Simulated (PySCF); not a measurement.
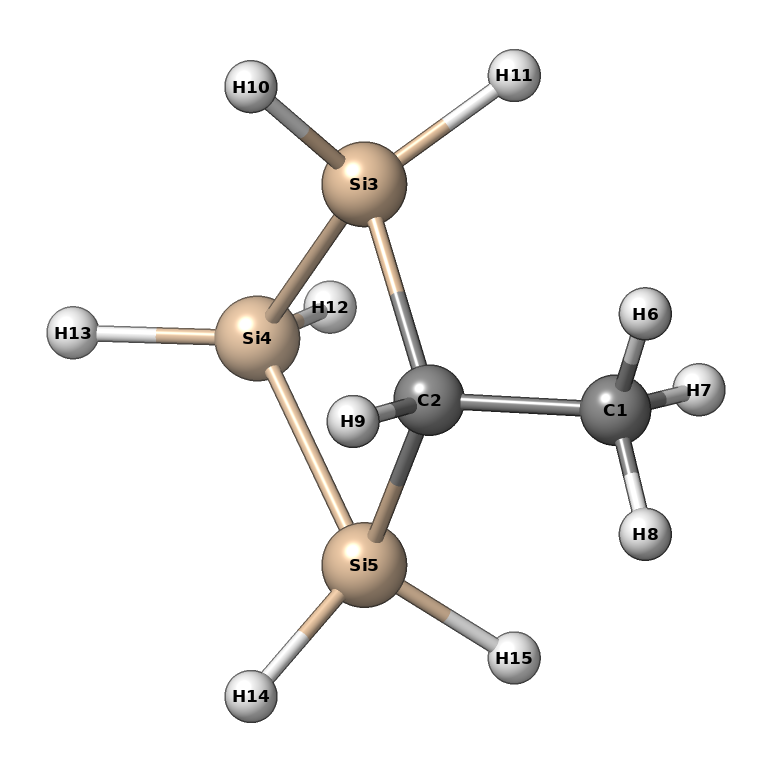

The computed structure is the end point of a GFN2-xTB optimisation. No frequency run is at hand to confirm it as a minimum. Method: B3LYP/pcJ-1 indirect spin-spin coupling, non-relativistic, gas phase (PySCF 2.14.0). Isotopes: 13C, 1H, 29Si.

Give the spin–spin coupling constants of these pairs, with the number of bonds between them: C2/Si5, Si3/H10, Si3/Si4, Si3/H11, Si4/H12, Si5/H15, C2/Si4, Si4/H14, Si4/H15, Si5/H13, Si5/H12, Si3/H15, Si5/H11, Si5/H6.

```csv
pair,bonds apart,J (Hz)
"C2, Si5",1,−38.3
"Si3, H10",1,−207.6
"Si3, Si4",1,64.8
"Si3, H11",1,−208.0
"Si4, H12",1,−197.6
"Si5, H15",1,−207.9
"C2, Si4",2,−17.5
"Si4, H14",2,−8.4
"Si4, H15",2,−7.3
"Si5, H13",2,−2.8
"Si5, H12",2,−3.4
"Si3, H15",3,−4.5
"Si5, H11",3,−4.5
"Si5, H6",3,−20.3
```

The geometry is semi-empirical. Around Si such bond lengths and angles can be off by a tenth of an ångström or more and by several degrees, and values that hang on the shape move with them.

Time and hardware: the B3LYP/pcJ-1 indirect spin-spin coupling run behind this (15 atoms in its input) needed 82 s of wall time on one thread of Arm Neoverse V1, with a peak memory of 1 GiB. The host was shared with other jobs.
